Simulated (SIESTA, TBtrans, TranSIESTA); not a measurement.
# Transport through 13 atomic layers of AlAs(001), As-terminated, between Fe(100) leads, part 3 of 4

How much does the conductance of 13 atomic layers of AlAs(001), As-terminated, between Fe(100) leads change when one lead's moments are turned? The current runs along the third cell vector; the first and last atoms are layers of the leads.

SIESTA 5.4.2, TranSIESTA 5.4.2 and TBtrans 5.4.2; LDA, numerical atomic orbitals (SZP), PseudoDojo norm-conserving files converted to PSML; Green functions with half-infinite leads (the session's first sound run).

So far. Step 2 (The electrode): SIESTA lists orbital radii in bohr. The longest on the lead's atoms, 6.52 bohr, is 3.45 Å, so two such orbitals overlap up to 6.90 Å; the nearest atoms of layers two apart are 10.11 Å apart. The projectors of the pseudopotentials let the Hamiltonian reach a little farther than the overlap. Step 3 (Self-consistent junction, 0 V, case parallel): The open region is not held to a fixed charge; it ends 0.0018 electron over neutrality, which is small.

### 4. Transmission at zero bias, case parallel

This step: LDA, numerical atomic orbitals (SZP), PseudoDojo norm-conserving files converted to PSML; open system by non-equilibrium Green functions (TBtrans 5.4.2).

T(E) comes from the Green function of the saved Hamiltonian with both leads attached, energy by energy.

File TBT.fdf:

```
TS.Voltage 0 eV
%block TBT.k
  8 0 0 0.0
  0 8 0 0.0
  0 0 1 0.0
%endblock TBT.k
%block TBT.Contour.line
  from -1.02 eV to 1.02 eV
  delta 0.04 eV
  method mid-rule
%endblock TBT.Contour.line
TBT.T.Bulk true
TBT.DOS.Gf true
TBT.T.Eig 3
TBT.Elecs.Eta 0.0001 eV
%include DEV.fdf
```

Launch:

```
$ OMP_NUM_THREADS=1 mpirun -n 4 tbtrans TBT.fdf > parallel.tbt0.out
```

The program printed:

```text
[set-up: chosen lines alone; mixer, timer, moment and ruler lines and repeats of a warning are left out throughout]
                           *  WELCOME TO TBtrans  *
reinit: Reading from file TBT.fdf
reinit: System Label: DEV
tbt: Number of transport k-points = 34
tbt: Electronic temperature (reference)             =  300.0000 K
tbt: No applied bias
tbt:           >> Electrodes <<
tbt: >> Left
tbt:   Chemical shift                               =    0.000000 eV
tbt:   Electronic temperature                       =  300.000000 K
tbt:   Electrode self-energy imaginary Eta          =  0.1000E-03 eV
tbt: >> Right
tbt:   Chemical shift                               =    0.000000 eV
tbt:   Electronic temperature                       =  300.000000 K
tbt:   Electrode self-energy imaginary Eta          =  0.1000E-03 eV
ts:              >> TBtrans contour <<
 Left principal cell is perfect!
 Right principal cell is perfect!
Region (23): [A]-device
  [ 13 -- 35 ]
  [ 1 -- 12 ]
  [ 13 -- 18 ]
  [ 36 -- 47 ]
  [ 28 -- 35 ]
Region (4): [TRI] device region
tbt: [memory] sum of electrode and sparse: 14.804 MB
tbt: Estimated file size of DEV.TBT_UP.nc: 3.977 MB
[...]
Currents (ensure entire Fermi function window):
Left -> Right, V [V] / I [A]:  0.00000     V /  0.00000     A
Left -> Right, V [V] / P [W]:  0.00000     V /  0.00000     W
[...]
tbt: Estimated file size of DEV.TBT_DN.nc: 3.977 MB
[...]
Currents (ensure entire Fermi function window):
Left -> Right, V [V] / I [A]:  0.00000     V /  0.00000     A
Left -> Right, V [V] / P [W]:  0.00000     V /  0.00000     W
```

Elapsed: 6.5 min, on 4 MPI ranks of Arm Neoverse V1, shared host; peak memory 0.29 GiB.

This step gave:

| Quantity | Value |
| --- | --- |
| transmission of spin up | 0.002670 |
| transmission of spin down | 4.87e-4 |
| open channels, spin up | 4.058 |
| open channels, spin down | 1.343 |
| conductance | 0.001809 G₀ |
| conductance per area | 8.75e11 S/m² |

Each spin. Table of transmission by energy, zero at the Fermi level:

| energy (eV) | up | down |
| --- | --- | --- |
| -1.000 | 0.00143 | 8.3e-4 |
| -0.920 | 0.00325 | 5.3e-4 |
| -0.800 | 0.00233 | 4.3e-4 |
| -0.720 | 0.00234 | 4.8e-4 |
| -0.600 | 0.00215 | 5.2e-4 |
| -0.520 | 0.00192 | 0.00300 |
| -0.400 | 0.00193 | 0.0104 |
| -0.320 | 0.00189 | 7.9e-4 |
| -0.200 | 0.00188 | 4.2e-4 |
| -0.120 | 0.00190 | 1.3e-4 |
| 0.000 | 0.00267 | 4.9e-4 |
| 0.120 | 0.00269 | 4.0e-4 |
| 0.200 | 0.00269 | 3.5e-4 |
| 0.320 | 0.00286 | 5.6e-4 |
| 0.400 | 0.00407 | 0.00107 |
| 0.480 | 0.00445 | 5.1e-4 |
| 0.600 | 0.00549 | 4.1e-4 |
| 0.720 | 0.00914 | 0.00477 |
| 0.760 | 0.0160 | 0.0149 |
| 0.800 | 0.00618 | 0.00983 |
| 0.880 | 0.0118 | 0.00571 |
| 1.000 | 0.0343 | 0.0370 |

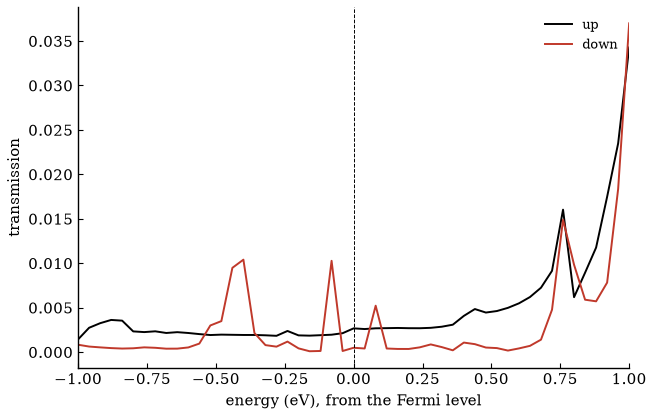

Transmission against energy.

At the mean Fermi level; k in fractions of b1, b2. Transmission by k, spin up:

| k1 | k2 | weight | t |
| --- | --- | --- | --- |
| -0.375 | 0 | 0.03125 | 0.006184 |
| -0.25 | 0 | 0.03125 | 0.00906 |
| -0.125 | 0 | 0.03125 | 9.06e-4 |
| 0 | 0 | 0.01562 | 0.05521 |
| 0.5 | 0 | 0.01562 | 0.005531 |
| -0.375 | 0.125 | 0.03125 | 2.62e-4 |
| -0.25 | 0.125 | 0.03125 | 5.04e-4 |
| -0.125 | 0.125 | 0.03125 | 0.001906 |
| 0 | 0.125 | 0.03125 | 9.11e-4 |
| 0.125 | 0.125 | 0.03125 | 0.001906 |
| 0.25 | 0.125 | 0.03125 | 5.04e-4 |
| 0.375 | 0.125 | 0.03125 | 2.62e-4 |
| 0.5 | 0.125 | 0.03125 | 1.53e-4 |
| -0.375 | 0.25 | 0.03125 | 1.09e-4 |
| -0.25 | 0.25 | 0.03125 | 0.003694 |
| -0.125 | 0.25 | 0.03125 | 4.97e-4 |
| 0 | 0.25 | 0.03125 | 0.008809 |
| 0.125 | 0.25 | 0.03125 | 4.97e-4 |
| 0.25 | 0.25 | 0.03125 | 0.003694 |
| 0.375 | 0.25 | 0.03125 | 1.09e-4 |
| 0.5 | 0.25 | 0.03125 | 5.23e-5 |
| -0.375 | 0.375 | 0.03125 | 7.08e-5 |
| -0.25 | 0.375 | 0.03125 | 1.10e-4 |
| -0.125 | 0.375 | 0.03125 | 2.64e-4 |
| 0 | 0.375 | 0.03125 | 0.006195 |
| 0.125 | 0.375 | 0.03125 | 2.64e-4 |
| 0.25 | 0.375 | 0.03125 | 1.10e-4 |
| 0.375 | 0.375 | 0.03125 | 7.08e-5 |
| 0.5 | 0.375 | 0.03125 | 1.03e-4 |
| -0.375 | 0.5 | 0.03125 | 1.04e-4 |
| -0.25 | 0.5 | 0.03125 | 5.34e-5 |
| -0.125 | 0.5 | 0.03125 | 1.51e-4 |
| 0 | 0.5 | 0.01562 | 0.005577 |
| 0.5 | 0.5 | 0.01562 | 0.009568 |

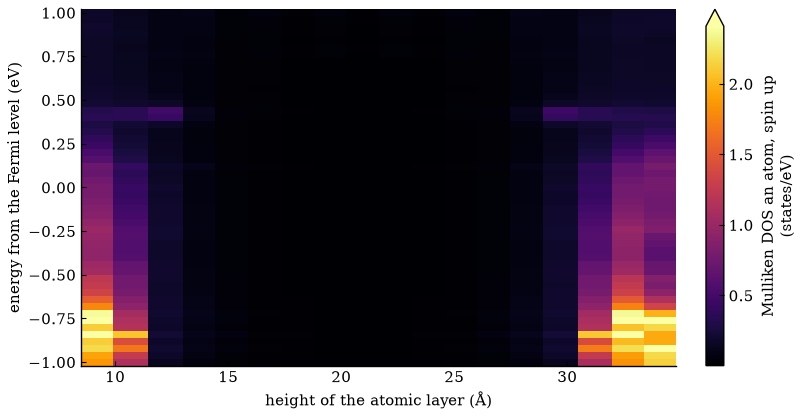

Mulliken DOS an atom, spin up over height of the atomic layer and energy from the Fermi level.

At the mean Fermi level; k in fractions of b1, b2. Transmission by k, spin down:

| k1 | k2 | weight | t |
| --- | --- | --- | --- |
| -0.375 | 0 | 0.03125 | 7.69e-4 |
| -0.25 | 0 | 0.03125 | 5.48e-4 |
| -0.125 | 0 | 0.03125 | 4.37e-6 |
| 0 | 0 | 0.01562 | 2.15e-5 |
| 0.5 | 0 | 0.01562 | 7.61e-11 |
| -0.375 | 0.125 | 0.03125 | 0.001875 |
| -0.25 | 0.125 | 0.03125 | 1.33e-5 |
| -0.125 | 0.125 | 0.03125 | 1.63e-6 |
| 0 | 0.125 | 0.03125 | 4.52e-6 |
| 0.125 | 0.125 | 0.03125 | 1.63e-6 |
| 0.25 | 0.125 | 0.03125 | 1.33e-5 |
| 0.375 | 0.125 | 0.03125 | 0.001875 |
| 0.5 | 0.125 | 0.03125 | 8.45e-12 |
| -0.375 | 0.25 | 0.03125 | 8.65e-5 |
| -0.25 | 0.25 | 0.03125 | 2.96e-4 |
| -0.125 | 0.25 | 0.03125 | 1.33e-5 |
| 0 | 0.25 | 0.03125 | 5.49e-4 |
| 0.125 | 0.25 | 0.03125 | 1.33e-5 |
| 0.25 | 0.25 | 0.03125 | 2.96e-4 |
| 0.375 | 0.25 | 0.03125 | 8.65e-5 |
| 0.5 | 0.25 | 0.03125 | 1.22e-10 |
| -0.375 | 0.375 | 0.03125 | 0.002187 |
| -0.25 | 0.375 | 0.03125 | 7.74e-5 |
| -0.125 | 0.375 | 0.03125 | 0.001819 |
| 0 | 0.375 | 0.03125 | 7.71e-4 |
| 0.125 | 0.375 | 0.03125 | 0.001819 |
| 0.25 | 0.375 | 0.03125 | 7.74e-5 |
| 0.375 | 0.375 | 0.03125 | 0.002187 |
| 0.5 | 0.375 | 0.03125 | 2.28e-10 |
| -0.375 | 0.5 | 0.03125 | 2.17e-10 |
| -0.25 | 0.5 | 0.03125 | 1.10e-10 |
| -0.125 | 0.5 | 0.03125 | 6.34e-12 |
| 0 | 0.5 | 0.01562 | 7.71e-11 |
| 0.5 | 0.5 | 0.01562 | 3.88e-4 |

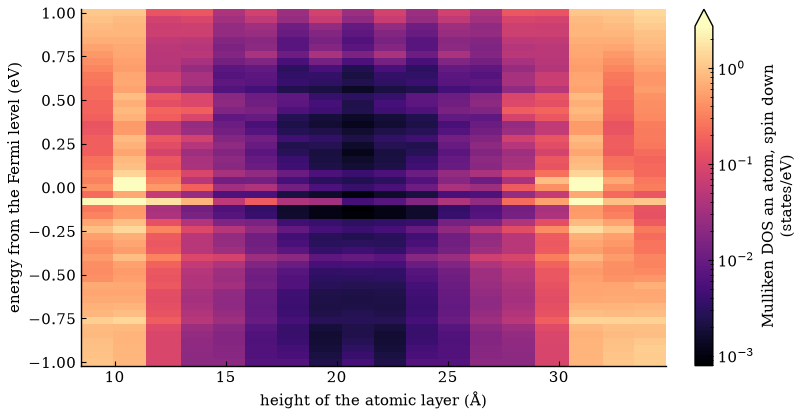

Mulliken DOS an atom, spin down over height of the atomic layer and energy from the Fermi level.

Each spin. Table of open channels of the lead by energy, zero at the Fermi level:

```
energy (eV)    up  down
     -1.000  5.33  5.04
     -0.880  4.98  4.98
     -0.760  5.88  4.23
     -0.640  5.15  3.67
     -0.520  4.96  2.53
     -0.400  4.28  2.15
     -0.280  4.21  1.84
     -0.160  4.56  1.59
     -0.040  4.18  1.34
      0.000  4.06  1.34
      0.040  4.30  1.34
      0.160  3.81  1.56
      0.280  2.95  2.06
      0.400  2.51  2.31
      0.520  2.17  2.43
      0.640  2.17  2.85
      0.760  2.23  3.87
      0.880  2.23  4.43
      1.000  2.36  5.37
```

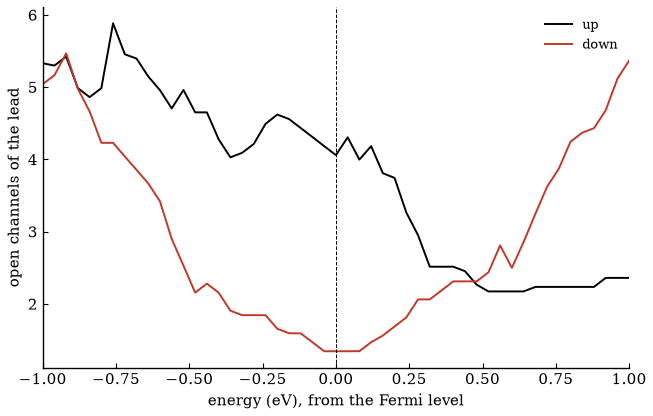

Open channels of the lead, plotted against energy.

The density of states has structure finer than the step of the table below, so its rows give means over 0.2 eV, whole bins alone (the curve runs from -1 to 1 eV). Peaks (eV: height): up -0.92: 21.3, -0.84: 23.2, -0.76: 20.8; down -0.76: 13.5, -0.24: 11.4, -0.08: 53.4, 0.04: 25.7.

Each spin; device region. The density of states by energy, zero at the Fermi level; means over each step; values in states/eV:

```csv
energy (eV),up,down
-0.8,19.7,9.73
-0.6,11.9,6.60
-0.4,8.43,5.41
-0.2,8.09,8.63
0.0,6.90,18.6
0.2,4.98,4.83
0.4,3.67,4.52
0.6,2.15,4.79
0.8,2.11,6.86
```

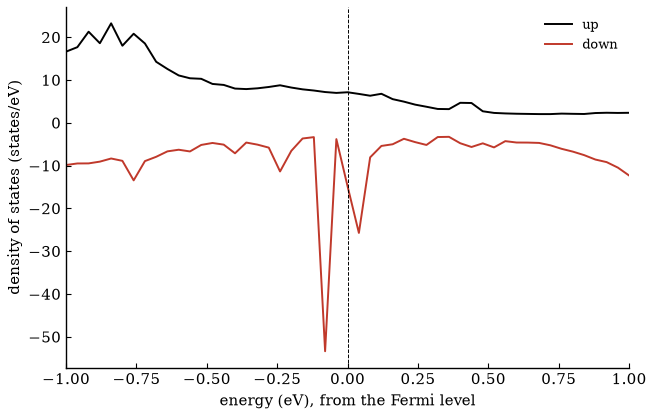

Density of states against energy. Down spins are drawn negative.

The eigenchannel transmission by energy, zero at the Fermi level:

```csv
energy (eV),channel 1 up,channel 2 up,channel 3 up,channel 1 down,channel 2 down
-1.0000,9.5e-4,3.1e-4,1.8e-4,6.6e-4,1.6e-4
-0.7600,0.00204,1.8e-4,3.1e-5,5.2e-4,1.5e-5
-0.5200,0.00172,1.8e-4,2.5e-5,0.00299,5.4e-6
-0.2400,0.00222,1.5e-4,9.2e-6,0.00117,1.4e-5
0.0000,0.00247,1.9e-4,8.0e-6,4.8e-4,2.2e-6
0.2400,0.00242,2.7e-4,1.1e-6,5.3e-4,5.7e-6
0.4800,0.00393,5.1e-4,5.0e-6,5.1e-4,5.5e-6
0.7600,0.0148,0.00120,6.2e-6,0.0148,4.2e-5
1.0000,0.0264,0.00774,9.7e-5,0.0347,0.00230
```

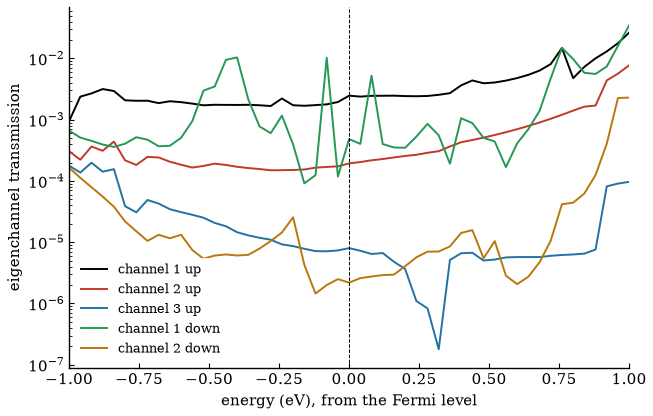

Eigenchannel transmission, plotted against energy.

The conductance is 0.00181 G0. That is a thermal mean; T at the Fermi level itself gives 0.00158 G0, and T(E) is not smooth near it. By hand: With G0 = 2e²/h = 77.48 µS, G = 0.00181 × 77.48 µS = 0.140 µS, a resistance of 7.14 MΩ a cell. Per area that is a resistance of 1.14 Ω µm². The largest transmission for spin up lies at normal incidence, 0.055. The largest transmission for spin down lies at k = (-0.38, 0.38), 0.0022.

### 5. The second electrode, moments turned, case antiparallel

This step: LDA, numerical atomic orbitals (SZP), PseudoDojo norm-conserving files converted to PSML; periodic bulk run (SIESTA 5.4.2).

System of this step: principal layer of the right lead, moments turned. The cell holds 12 atoms: 12 Fe. Its edges and angles: a = 4.002 Å, b = 4.002 Å, c = 8.490 Å, α = 90.0°, β = 90.0°, γ = 90.0°. The structure's axis is c.

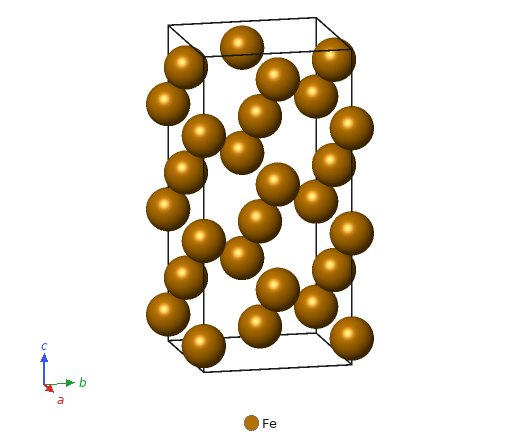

The cell of this step (iron orange). Some periodic images of atoms are drawn too.

With opposed moments the two leads differ, so the upper one needs an electrode run of its own, started with the moments turned.

File ELECR.fdf:

```
SystemLabel ELECR
NumberOfAtoms 12
NumberOfSpecies 3
%block ChemicalSpeciesLabel
  1 26 Fe
  2 33 As
  3 13 Al
%endblock ChemicalSpeciesLabel
LatticeConstant 1.0 Ang
%block LatticeVectors
  4.002224 0.000000 0.000000
  0.000000 4.002224 0.000000
  0.000000 0.000000 8.490000
%endblock LatticeVectors
AtomicCoordinatesFormat Ang
%block AtomicCoordinatesAndAtomicSpecies
  0.000000 0.000000 0.707500 1
  2.001112 2.001112 0.707500 1
  2.001112 0.000000 2.122500 1
  0.000000 2.001112 2.122500 1
  0.000000 0.000000 3.537500 1
  2.001112 2.001112 3.537500 1
  2.001112 0.000000 4.952500 1
  0.000000 2.001112 4.952500 1
  0.000000 0.000000 6.367500 1
  2.001112 2.001112 6.367500 1
  2.001112 0.000000 7.782500 1
  0.000000 2.001112 7.782500 1
%endblock AtomicCoordinatesAndAtomicSpecies
%block DM.InitSpin
  1 -2.50
  2 -2.50
  3 -2.50
  4 -2.50
  5 -2.50
  6 -2.50
  7 -2.50
  8 -2.50
  9 -2.50
  10 -2.50
  11 -2.50
  12 -2.50
%endblock DM.InitSpin
XC.Functional LDA
XC.Authors PW92
PAO.BasisSize SZP
PAO.EnergyShift 0.01 Ry
PAO.SplitNorm 0.15
Mesh.Cutoff 300 Ry
ElectronicTemperature 300 K
Spin polarized
MaxSCFIterations 200
SCF.MustConverge true
SCF.DM.Tolerance 0.0001
SCF.H.Tolerance 0.001 eV
SCF.Mixer.Method Pulay
SCF.Mixer.Weight 0.05
SCF.Mixer.History 10
WriteMullikenPop 1
%block kgrid.MonkhorstPack
  6 0 0 0.0
  0 6 0 0.0
  0 0 12 0.0
%endblock kgrid.MonkhorstPack
Diag.ParallelOverK true
TS.HS.Save true
TS.DE.Save true
```

Launch:

```
$ OMP_NUM_THREADS=1 mpirun -n 4 siesta ELECR.fdf > antiparallel.lead2.out
```

The program printed:

```text
[set-up: chosen lines alone; mixer, timer, moment and ruler lines and repeats of a warning are left out throughout]
                           *  WELCOME TO SIESTA  *
reinit: Reading from file ELECR.fdf
reinit: System Label: ELECR
Semicore shell(s) with  8 electrons included in the valence for Fe
Semicore shell(s) with 10 electrons included in the valence for As
# WARNING: This information might be incomplete!
siesta: System type = bulk
initatomlists: Number of atoms, orbitals, and projectors:     12   156   216
redata: Spin configuration                          = collinear
redata: Mesh Cutoff                                 =   300.0000 Ry
redata: Max. number of SCF Iter                     =      200
Total number of electrons:   192.000000
siesta: k-grid: Number of k-points = 240
Attempting to read DM from file... Failed...
InitMesh: MESH = 48 x 48 x 90 = 207360
InitMesh: Mesh cutoff (required, used) =   300.000   310.579 Ry
[...]
iscf     Eharris(eV)        E_KS(eV)     FreeEng(eV)     dDmax    Ef(eV) dHmax(eV)
   scf:    1   -40806.938077   -40867.228611   -40867.249603  0.892436 -2.426901  6.960410
   scf:    2   -40871.279369   -40869.283731   -40869.305394  0.015385 -2.649530  6.248592
   scf:    3   -40880.724214   -40877.762590   -40877.790825  0.115674 -4.573122  0.364078
   scf:    4   -40877.848478   -40877.817742   -40877.845313  0.006258 -4.458700  0.126141
   scf:    5   -40877.887997   -40877.854292   -40877.878682  0.013098 -4.366631  0.210946
   scf:    6   -40877.861074   -40877.857735   -40877.881958  0.000575 -4.373612  0.174552
   scf:    7   -40877.871518   -40877.867502   -40877.891647  0.003557 -4.425974  0.019985
   scf:    8   -40877.867088   -40877.867305   -40877.891555  0.000572 -4.422663  0.008174
   scf:    9   -40877.868154   -40877.867714   -40877.891779  0.000712 -4.419264  0.006958
   scf:   10   -40877.868104   -40877.867900   -40877.891835  0.000553 -4.416265  0.007622
   scf:   11   -40877.868057   -40877.867971   -40877.891778  0.000574 -4.412603  0.014798
   scf:   12   -40877.867874   -40877.867926   -40877.891849  0.000570 -4.417502  0.001415
   scf:   13   -40877.867915   -40877.867921   -40877.891849  0.000029 -4.417934  0.000384
SCF Convergence by DM+H criterion
max |DM_out - DM_in|         :     0.0000286142
max |H_out - H_in|      (eV) :     0.0003836317
SCF cycle converged after 13 iterations
[...]
siesta: E_KS(eV) =           -40877.8679
[...]
Max    0.000000    constrained
[...]
siesta: Final energy (eV):
siesta:  Band Struct. =   -6903.850997
siesta:       Kinetic =   18905.332586
siesta:       Hartree =   10071.047358
siesta:         Edftu =       0.000000
siesta:       Eso     =       0.000000
siesta:    Ext. field =       0.000000
siesta:         Exch. =   -5308.667471
siesta:         Corr. =    -443.496560
siesta:     Bulk bias =       0.000000
siesta:   Exch.-corr. =   -5752.164031
siesta:  Ion-electron =  -40140.818307
siesta:       Ion-ion =  -23961.265527
siesta:       Ekinion =       0.000000
siesta: D3 dispersion =       0.000000
siesta:         Total =  -40877.867921
siesta:         Fermi =      -4.417934
[...]
WARNING: BASIS_ENTHALPY and BASIS_HARRIS_ENTHALPY files are deprecated. They will be removed in future releases.
[...]
Mulliken Atomic Populations:
Atom #   charge [q] valence [e]      Sz [e]  Species
     1     0.000000   16.000000   -2.106600  Fe
     2     0.000000   16.000000   -2.106600  Fe
     3     0.000000   16.000000   -2.106600  Fe
     4     0.000000   16.000000   -2.106600  Fe
     5     0.000000   16.000000   -2.106600  Fe
     6     0.000000   16.000000   -2.106600  Fe
     7    -0.000000   16.000000   -2.106600  Fe
     8    -0.000000   16.000000   -2.106600  Fe
     9    -0.000000   16.000000   -2.106600  Fe
    10    -0.000000   16.000000   -2.106600  Fe
    11    -0.000000   16.000000   -2.106600  Fe
    12    -0.000000   16.000000   -2.106600  Fe
-------------------------------------------
 Total     0.000000              -25.279204
[...]
Job completed
Job completed
```

Elapsed: 52 s, on 4 MPI ranks; peak memory 0.86 GiB.

This step gave:

| Item | Value |
| --- | --- |
| orbitals | 156 |

(Part 3 of 4 ends here.)

[Logs are printed without paths, hosts, clocks, repeated set-up lines and the standing remarks that a program may print on its own settings, such as how far it seeks lower states.]

[Hosts, paths, dates, database ids (printed as entryN), source tags and the programs' standing remarks are cut or masked in the printed files.]

[The hand estimate by Mott's formula is printed only where it lies within 25 % of the full integral.]
